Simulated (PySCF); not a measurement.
# Run report: CH3NOSi, geometry relaxation

CH3NOSi, computed with PBE0-D3(BJ)/def2-SVP geometry optimisation, gas phase (PySCF 2.14.0).

It belongs to a series of runs on one base structure; here: H on Si replaced by CN.

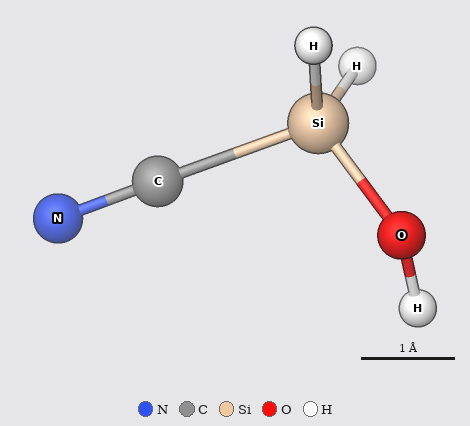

The starting structure (ball-and-stick view, seen at a tilt).

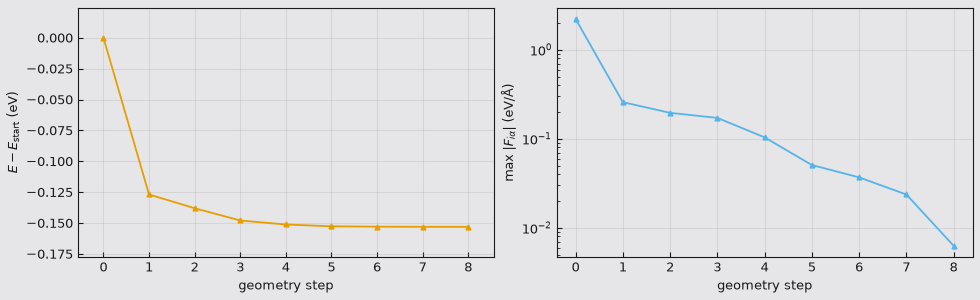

Progress of the relaxation, step by step (steps are counted from 0).

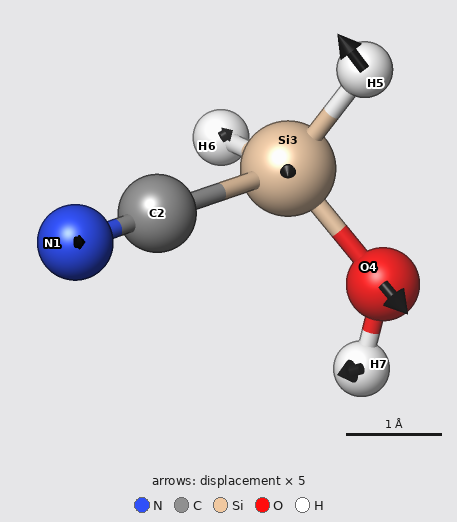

The starting structure with the displacements as black arrows, magnified 5 times (ball-and-stick view, seen at a tilt). The two geometries are laid on each other by the best rigid fit. After 8 geometry steps the energy has fallen by 0.153 eV. Largest force component: 2.2 eV/Å at the start, 0.0063 eV/Å at the end. The largest move after the best rigid fit is that of H5, 0.096 Å. By element the largest moves are H 0.096 Å, O 0.085 Å, Si 0.029 Å, N 0.023 Å, C 0.012 Å. Among the contacts that change: Si3–O4 1.581 → 1.651 Å, Si3–H5 1.451 → 1.479 Å, C2–Si3 1.890 → 1.867 Å, Si3–H6 1.468 → 1.488 Å. Among the angles that change: Si3–O4–H7 126.1° → 118.6°, H5–Si3–H6 117.6° → 112.5°, O4–Si3–H5 103.8° → 107.5°. (Atoms are counted from 1 in the order of the input.)

These pictures come from the run below.

**Input file**
```
{"job": {"xc": "PBE0", "basis": "def2-SVP", "d3": "d3bj", "grid": 1, "shake": 0.01, "kind": "geom"}, "charge": 0, "multiplicity": 1}
N      2.535080    -0.616290     0.261700
C      1.447920    -0.184920     0.122040
Si    -0.303470     0.493290    -0.085470
O     -1.283990    -0.705760    -0.401630
H     -0.345200     1.301180    -1.289700
H     -0.584240     1.161810     1.191000
H     -1.432160    -1.478400     0.152140
```

The first line tells a small driver script what to run in PySCF; the rest is the geometry in Å.

Launch command:
```bash
OMP_NUM_THREADS=1 python <driver script> task.json out
```

**The program's output**
```
step   0  E = -458.86198362  max force = 0.043251
step   1  E = -458.86664581  max force = 0.005018
step   2  E = -458.86705468  max force = 0.003807
step   3  E = -458.86741941  max force = 0.003339
step   4  E = -458.86753890  max force = 0.002020
step   5  E = -458.86759205  max force = 0.000989
step   6  E = -458.86760337  max force = 0.000718
step   7  E = -458.86760741  max force = 0.000460
step   8  E = -458.86760826  max force = 0.000123
optimisation converged
```

**Trajectory as extended XYZ (Å, eV, eV/Å), 9 frames, from step=0 to step=8**
```
7
Properties=species:S:1:pos:R:3:forces:R:3 step=0 energy=-12486.27057
N     2.5351   -0.6163    0.2617   -1.9781   0.7556  -0.2493
C     1.4479   -0.1849    0.1220    1.7849  -0.5364   0.1952
Si   -0.3035    0.4933   -0.0855    1.8340   0.8547   0.5648
O    -1.2840   -0.7058   -0.4016   -1.7862  -2.2240  -0.4071
H    -0.3452    1.3012   -1.2897    0.1307   0.6151  -0.3240
H    -0.5842    1.1618    1.1910   -0.0563   0.3606   0.2557
H    -1.4322   -1.4784    0.1521    0.0709   0.1744  -0.0354
7
Properties=species:S:1:pos:R:3:forces:R:3 step=1 energy=-12486.39743
N     2.5995   -0.3450    0.2383    0.0384  -0.1706   0.0203
C     1.4609   -0.1666    0.1114   -0.1781   0.2472  -0.0595
Si   -0.3106    0.4200   -0.0927    0.1953  -0.2580   0.1021
O    -1.3482   -0.8233   -0.4082    0.0303   0.1914  -0.2432
H    -0.3016    1.3122   -1.2691   -0.0741   0.0324  -0.0471
H    -0.5987    1.1325    1.1778   -0.0646   0.0387   0.0311
H    -1.4671   -1.5590    0.1926    0.0529  -0.0810   0.1963
7
Properties=species:S:1:pos:R:3:forces:R:3 step=2 energy=-12486.40856
N     2.5884   -0.3763    0.2368   -0.0431  -0.1357   0.0068
C     1.4555   -0.1627    0.1082    0.0353   0.1958  -0.0203
Si   -0.3069    0.4263   -0.0927    0.0536  -0.0491   0.0492
O    -1.3326   -0.8225   -0.4131   -0.0514  -0.0542  -0.1011
H    -0.3213    1.3197   -1.2719   -0.0224   0.0148   0.0073
H    -0.6162    1.1371    1.1775   -0.0099   0.0112  -0.0069
H    -1.4328   -1.5506    0.2054    0.0381   0.0172   0.0650
7
Properties=species:S:1:pos:R:3:forces:R:3 step=3 energy=-12486.41848
N     2.5647   -0.4348    0.2335   -0.0474  -0.0771  -0.0016
C     1.4489   -0.1465    0.1007    0.1527   0.1082   0.0080
Si   -0.3075    0.4389   -0.0968   -0.0904   0.1193  -0.0152
O    -1.3070   -0.8313   -0.4187   -0.0612  -0.1717   0.0449
H    -0.3552    1.3386   -1.2727    0.0262  -0.0079   0.0314
H    -0.6408    1.1448    1.1722    0.0309  -0.0113  -0.0170
H    -1.3690   -1.5388    0.2319   -0.0108   0.0405  -0.0505
7
Properties=species:S:1:pos:R:3:forces:R:3 step=4 energy=-12486.42173
N     2.5519   -0.4659    0.2298   -0.0330  -0.0368  -0.0046
C     1.4492   -0.1318    0.0955    0.1039   0.0581   0.0082
Si   -0.3113    0.4468   -0.0994   -0.0841   0.0798  -0.0248
O    -1.2953   -0.8399   -0.4180   -0.0103  -0.0949   0.0781
H    -0.3710    1.3490   -1.2723    0.0233  -0.0140   0.0169
H    -0.6486    1.1501    1.1696    0.0250  -0.0153  -0.0100
H    -1.3409   -1.5375    0.2449   -0.0249   0.0231  -0.0639
7
Properties=species:S:1:pos:R:3:forces:R:3 step=5 energy=-12486.42318
N     2.5446   -0.4832    0.2243   -0.0050  -0.0104  -0.0043
C     1.4518   -0.1183    0.0911    0.0185   0.0213   0.0017
Si   -0.3147    0.4525   -0.1000   -0.0371  -0.0079  -0.0167
O    -1.2893   -0.8456   -0.4132    0.0308   0.0137   0.0508
H    -0.3792    1.3530   -1.2724    0.0045  -0.0084  -0.0019
H    -0.6484    1.1539    1.1698    0.0061  -0.0074   0.0010
H    -1.3308   -1.5414    0.2506   -0.0177  -0.0010  -0.0307
7
Properties=species:S:1:pos:R:3:forces:R:3 step=6 energy=-12486.42349
N     2.5445   -0.4852    0.2195    0.0019  -0.0027  -0.0042
C     1.4537   -0.1135    0.0887   -0.0075   0.0076  -0.0002
Si   -0.3154    0.4538   -0.0988   -0.0120  -0.0323  -0.0091
O    -1.2887   -0.8458   -0.4088    0.0292   0.0369   0.0213
H    -0.3816    1.3515   -1.2728   -0.0033  -0.0017  -0.0044
H    -0.6454    1.1548    1.1716   -0.0007  -0.0007   0.0033
H    -1.3331   -1.5448    0.2508   -0.0076  -0.0070  -0.0067
7
Properties=species:S:1:pos:R:3:forces:R:3 step=7 energy=-12486.42360
N     2.5454   -0.4849    0.2135    0.0034   0.0006  -0.0042
C     1.4550   -0.1111    0.0858   -0.0108  -0.0007  -0.0004
Si   -0.3153    0.4542   -0.0973    0.0006  -0.0229  -0.0030
O    -1.2886   -0.8450   -0.4042    0.0129   0.0237   0.0021
H    -0.3847    1.3497   -1.2728   -0.0046   0.0020  -0.0014
H    -0.6423    1.1553    1.1738   -0.0014   0.0024   0.0020
H    -1.3355   -1.5472    0.2514    0.0000  -0.0053   0.0049
7
Properties=species:S:1:pos:R:3:forces:R:3 step=8 energy=-12486.42362
N     2.5461   -0.4848    0.2069    0.0017   0.0022  -0.0041
C     1.4555   -0.1103    0.0826   -0.0048  -0.0045  -0.0005
Si   -0.3152    0.4541   -0.0961    0.0047  -0.0045   0.0012
O    -1.2888   -0.8445   -0.4002   -0.0023   0.0032  -0.0045
H    -0.3883    1.3489   -1.2721   -0.0029   0.0023   0.0012
H    -0.6394    1.1558    1.1755    0.0002   0.0023   0.0004
H    -1.3357   -1.5483    0.2536    0.0033  -0.0011   0.0063
```

**Results in brief**

| quantity | value |
| --- | --- |
| outcome | converged |
| total energy | −458.867608 hartree |
| dipole moment | 2.99 D |
| point group | C1 |
| hardware | 1 CPU thread, shared host |
| wall time | 15 s |
| peak memory | 0.31 GiB |

Hardware: one thread of Arm Neoverse V1. The machine was shared with other jobs.
